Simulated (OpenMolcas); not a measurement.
## CH6Si: excited-state calculation (part 1 of 2)

The run: excited-state calculation of CH6Si, SMILES C[SiH3]. Method and program: CASSCF/aug-cc-pVDZ (OpenMolcas 26.06).

The geometry comes from this level: PBE0-D4/def2-TZVP.

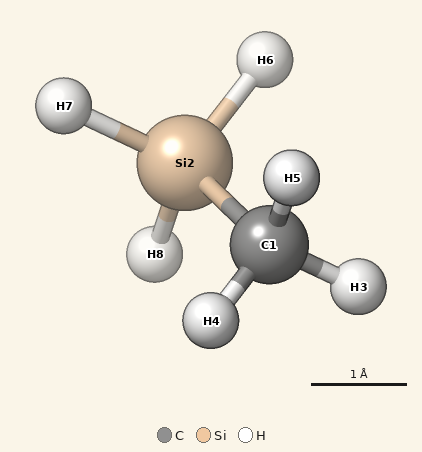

*The input geometry (ball-and-stick view, seen at a tilt; atoms are numbered from 1 in the order of the input).*

Bond lengths as drawn: C–H 1.09 Å, C–Si 1.87 Å and H–Si 1.49 Å.

### Input
```
&GATEWAY
 Coord
 8
 angstrom
 C       -0.181500       0.239740      -0.940300
 Si       0.162420      -0.214550       0.841500
 H       -1.240470       0.112510      -1.175580
 H        0.395470      -0.391420      -1.619800
 H        0.086600       1.280720      -1.133860
 H       -0.624960       0.646220       1.765390
 H        1.605560      -0.040010       1.159870
 H       -0.203110      -1.633210       1.102780
 Basis = aug-cc-pVDZ
 Group = NoSym
 RICD

&SEWARD

&RASSCF
 FileOrb = $CurrDir/step1.ScfOrb
 Spin = 1
 Nactel = 8 0 0
 Inactive = 9
 Ras2 = 7
 CIRoot = 4 4 1
 OrbListing = Nothing
```

Hardware: 1 thread of Arm Neoverse V2, 24 GiB of memory available, shared host.

Run as:
```bash
export MOLCAS_MEM=1860
pymolcas step2.input > step2.log
```

### Output
```
--- Start Module: gateway ---

                                              &GATEWAY

                       available to each process: 1.9 GB of memory, 1 thread

++    Symmetry information:
      ---------------------

                    Character Table for C1

                             E
                    a        1  x, y, xy, Rz, z, xz, Ry, yz, Rx, I
--

++    Basis set information:
      ----------------------

      Basis set label: C.AUG-CC-PVDZ.........

      Electronic valence basis set:
      ------------------
      Associated Effective Charge   6.000000 au
      Associated Actual Charge      6.000000 au
      Nuclear Model: Point charge

      Shell  nPrim  nBasis  Cartesian Spherical Contaminant
         s      10       4        X
         p       5       3        X
         d       2       2                 X

      Basis set label: SI.AUG-CC-PVDZ.........

      Electronic valence basis set:
      ------------------
      Associated Effective Charge  14.000000 au
      Associated Actual Charge     14.000000 au
      Nuclear Model: Point charge

      Shell  nPrim  nBasis  Cartesian Spherical Contaminant
         s      13       5        X
         p       9       4        X
         d       2       2                 X

      Basis set label: H.AUG-CC-PVDZ.........

      Electronic valence basis set:
      ------------------
      Associated Effective Charge   1.000000 au
      Associated Actual Charge      1.000000 au
      Nuclear Model: Point charge

      Shell  nPrim  nBasis  Cartesian Spherical Contaminant
         s       5       3        X
         p       2       2        X
--

++    Molecular structure info:
      -------------------------

                    ************************************************
                    **** Cartesian Coordinates / bohr, angstrom ****
                    ************************************************

     Center  Label                x              y              z                     x              y              z
        1      C1              -0.342985       0.453043      -1.776909             -0.181500       0.239740      -0.940300
        2      SI2              0.306929      -0.405441       1.590205              0.162420      -0.214550       0.841500
        3      H3              -2.344149       0.212613      -2.221524             -1.240470       0.112510      -1.175580
        4      H4               0.747330      -0.739677      -3.060978              0.395470      -0.391420      -1.619800
        5      H5               0.163650       2.420210      -2.142685              0.086600       1.280720      -1.133860
        6      H6              -1.181003       1.221179       3.336104             -0.624960       0.646220       1.765390
        7      H7               3.034069      -0.075608       2.191837              1.605560      -0.040010       1.159870
        8      H8              -0.383822      -3.086320       2.083952             -0.203110      -1.633210       1.102780

                    ***************************************
                    *    InterNuclear Distances / bohr    *
                    ***************************************

               1 C1            2 SI2           3 H3            4 H4            5 H5            6 H6
    1 C1       0.000000
    2 SI2      3.535087        0.000000
    3 H3       2.064011        4.683960        0.000000
    4 H4       2.064025        4.683927        3.341972        0.000000
    5 H5       2.064029        4.683940        3.341969        3.341980        0.000000
    6 H6       5.237863        2.812116        5.766918        6.963195        5.767399        0.000000
    7 H7       5.237835        2.812124        6.963192        5.767341        5.766844        4.556077
    8 H8       5.237844        2.812123        5.767405        5.766849        6.963193        4.556086

               7 H7            8 H8
    7 H7       0.000000
    8 H8       4.556095        0.000000

                    *******************************************
                    *    InterNuclear Distances / angstrom    *
                    *******************************************

               1 C1            2 SI2           3 H3            4 H4            5 H5            6 H6
    1 C1       0.000000
    2 SI2      1.870687        0.000000
    3 H3       1.092228        2.478645        0.000000
    4 H4       1.092235        2.478627        1.768496        0.000000
    5 H5       1.092237        2.478634        1.768494        1.768500        0.000000
    6 H6       2.771758        1.488108        3.051721        3.684764        3.051976        0.000000
    7 H7       2.771743        1.488112        3.684763        3.051946        3.051682        2.410972
    8 H8       2.771748        1.488111        3.051979        3.051685        3.684763        2.410977

               7 H7            8 H8
    7 H7       0.000000
    8 H8       2.410982        0.000000

                    **************************************
                    *    Valence Bond Angles / degree    *
                    **************************************
                          Atom centers                 Phi
                      3 H3       1 C1       4 H4       108.11
                      3 H3       1 C1       5 H5       108.11
                      4 H4       1 C1       5 H5       108.11
                      6 H6       2 SI2      7 H7       108.21
                      6 H6       2 SI2      8 H8       108.21
                      7 H7       2 SI2      8 H8       108.21
--

            Nuclear Potential Energy             62.84865597 au

--- Stop Module: gateway /rc=_RC_ALL_IS_WELL_ ---

--- Start Module: seward ---

                                              &SEWARD

                       available to each process: 1.9 GB of memory, 1 thread

               SEWARD will generate:
                  Multipole Moment integrals up to order  2
                  Kinetic Energy integrals
                  Nuclear Attraction integrals (point charge)
                  One-Electron Hamiltonian integrals
                  Velocity integrals
                  Orbital angular momentum around (  0.0979  -0.1294   0.5074 )
                  Velocity quadrupole around (  0.0979  -0.1294   0.5074 )
                  RI decomposed two-electron repulsion integrals stored Cholesky style
                   - acCD auxiliary basis
                   - CD Threshold:   1.00E-04

                   Integrals are discarded if absolute value <: 1.00E-14
                   Integral cutoff threshold is set to       <: 1.00E-16

            Nuclear Potential Energy             62.84865597 au

      Basis set specifications :
      Symmetry species         a
      Basis functions          104

--- Stop Module: seward /rc=_RC_ALL_IS_WELL_ ---

--- Start Module: rasscf ---

                                              &RASSCF

                       available to each process: 1.9 GB of memory, 1 thread

      Header of the ONEINT file:
      --------------------------

      OrdInt status: non-squared

      Cartesian coordinates in angstrom:
      -----------------------------------------------------
      No.  Label        X            Y            Z
      -----------------------------------------------------
       1   C1        -0.18150000   0.23974000  -0.94030000
       2   SI2        0.16242000  -0.21455000   0.84150000
       3   H3        -1.24047000   0.11251000  -1.17558000
       4   H4         0.39547000  -0.39142000  -1.61980000
       5   H5         0.08660000   1.28072000  -1.13386000
       6   H6        -0.62496000   0.64622000   1.76539000
       7   H7         1.60556000  -0.04001000   1.15987000
       8   H8        -0.20311000  -1.63321000   1.10278000
      -----------------------------------------------------
      Nuclear repulsion energy =   62.84865597

++    Wave function specifications:
      -----------------------------

      Number of closed shell electrons          18
      Number of electrons in active shells       8
      Max number of holes in RAS1 space          0
      Max nr of electrons in RAS3 space          0
      Number of inactive orbitals                9
      Number of active orbitals                  7
      Number of secondary orbitals              88
      Spin quantum number                      0.0
      State symmetry                             1
--

++    Orbital specifications:
      -----------------------

      Symmetry species                           1
                                                 a
      Frozen orbitals                            0
      Inactive orbitals                          9
      Active orbitals                            7
      RAS1 orbitals                              0
      RAS2 orbitals                              7
      RAS3 orbitals                              0
      Secondary orbitals                        88
      Deleted orbitals                           0
      Number of basis functions                104
--

++    CI expansion specifications:
      ----------------------------

      Number of CSFs                           490
      Number of spin combinations              630
      Number of determinants                  1225
      Number of root(s) required                 4
      Root chosen for geometry opt.              4
      CI roots used                              1     2     3     4
      weights                                0.250 0.250 0.250 0.250
      highest root included in the CI            4
      max. size of the explicit Hamiltonian    200
--

++    Optimization specifications:
      ----------------------------

      RASSCF algorithm: LK RI/DF
      Maximum number of macro iterations       200
      Maximum number of SX iterations          100
      Threshold for RASSCF energy            1.000E-08
      Threshold for max MO rotation          1.000E-01
      Threshold for max BLB element          1.000E-04
      Level shift parameter                  5.000E-01
      Make Quasi-Newton update
--

      The MO-coefficients are taken from the file:
      step1.ScfOrb
      Title: SCF orbitals

      Total molecular charge    0.00

      ************************************************************************************************************************
      *                                            Wave function control section                                             *
      ************************************************************************************************************************

                                         RASSCF iterations: Energy and convergence statistics
                                         ----------------------------------------------------
```

Time and hardware: the OpenMolcas run behind this (8 atoms in its input) took 17 s of wall time on one thread of Arm Neoverse V2. The machine was shared with other jobs, which can slow a run.
